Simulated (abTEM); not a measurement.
# Simulated microscope pictures of CrB₂ along [100]

CrB₂, hexagonal, space group P6/mmm (No. 191), with a = 2.971 Å and c = 3.029 Å. Multislice simulation (abTEM) with 200 keV electrons focused to a probe of 25 mrad half-angle, through 24 Å of crystal along [100], with the atoms at rest. The potential is that of free atoms plus the change by bonding from a density by PBE in GPAW (a 550 eV cutoff and 9 × 9 × 8 k-points). The annular bright-field detector collects from 12 to 25 mrad. Columns that are equal by symmetry are averaged. Symbols in the lower left quarter mark the atom columns.

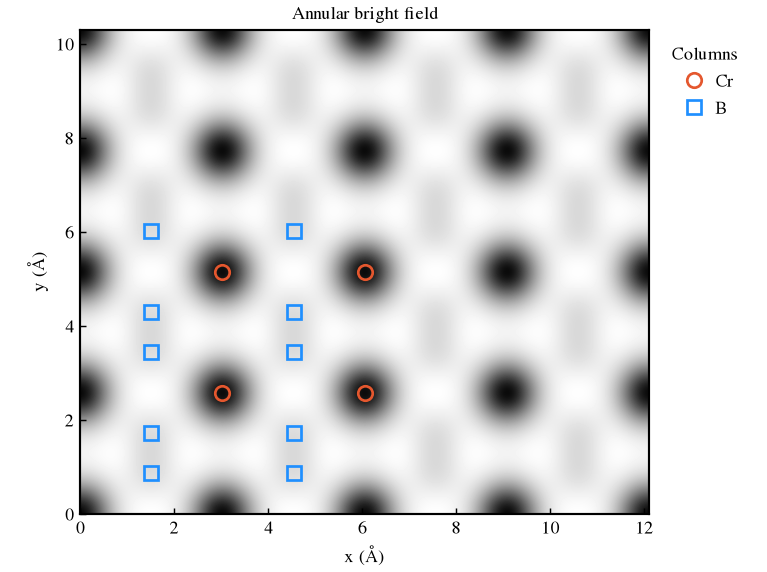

In the annular bright field atoms are dark: the Cr column lies about 22 % under the open gap and B about 2 %.

The run (abTEM, STEM image, CrB2) took 13 s on 1 thread of Arm Neoverse V1, shared host.
